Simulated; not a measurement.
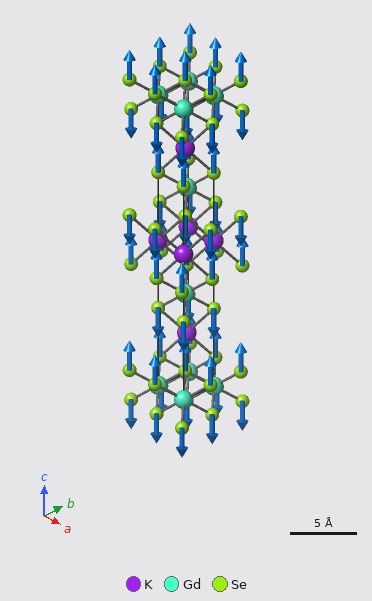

This is a relaxation of a crystal of KGdSe2 (built on the NaFeO2 type) (coarse preliminary run). The starting structure is drawn; blue arrows show the displacements (the part carried along by the change of the cell is left out), 50 times their true length.

The picture is a ball-and-stick view of the conventional cell (3 times the calculation's cell), seen from a free direction. Lengths and directions refer to the drawn axes.

The calculation used DFT PBE+U, scalar-relativistic, plane waves, PAW.

Input file:
```yaml
crystal:
  lattice:
    - [2.1338083679, 1.2319548356, 7.7465386321]
    - [-2.1338083679, 1.2319548356, 7.7465386321]
    - [0.0, -2.4639096712, 7.7465386321]
  atoms:
    - { symbol: K, position: [0.5, 0.5, 0.5] }
    - { symbol: Gd, position: [0.0, 0.0, 0.0], spin: 7.71 }
    - { symbol: Se, position: [0.2667, 0.2667, 0.2667] }
    - { symbol: Se, position: [0.7333, 0.7333, 0.7333] }
basis:
  ecutwfc: 420
  ecutrho_ratio: 4
kpoints:
  mp_grid: { grid: [6, 6, 6] }
hamiltonian:
  xc: pbe
  hubbard: { sites: [{ species: Gd, l: f, u_eff: 6.0 }] }
scf:
  occupations: { method: gaussian, width: 0.05 }
  lower_state_search: "off"
output:
  forces: true
  stress: true
  eigenvalues: true
  populations: true
magnetization:
  spin_polarized: true
relax:
  f_tol: 0.04
  max_steps: 40
  cell: { stress_tol: 0.4, fix: [volume] }
checkpoint:
  read: start.run
  write: ck
  compress: false
  write_wavefunctions: false
  write_every: 100000
```

Run as
```bash
dft run input.yaml --threads 2 --pin off --max-ram 2662MiB --backend cpu --events-out ev --progress --plain --runs-dir out
```

> Atoms of which element are displaced furthest, and by how much?

Selenium: up to 0.048 Å, against 0.000 Å for gadolinium.

> What happened in the run?

The energy falls by 3.9 meV per atom in 2 accepted moves (3 points after the start). Largest force component: 0.33 eV/Å at the start, 0.0018 eV/Å at the end. The pressure goes from 0.32 to −0.33 GPa. At 1 point the geometry stayed and the basis and grid were re-selected for the new cell (energy shift of less than 0.05 meV per atom at most each time). The largest moves relative to the cell, 0.048 Å, are those of Se3 and Se4. Se4 goes along +c. Gd and K stay in place. The drawn cell changes at constant volume: a = b 4.268 → 4.275 Å (+0.2 %), c 23.240 → 23.164 Å (−0.3 %). Among the contacts that change: K1–Se3 3.388 → 3.353 Å, Gd2–Se3 2.910 → 2.936 Å. The space group stays R-3m (No. 166).

The PBE+U fixed-volume relaxation behind this (4 atoms in its input) needed 42 s (wall time) on 2 threads of Arm Neoverse V2, with a peak memory of 0.68 GiB. The host was shared, and the program was a development build.
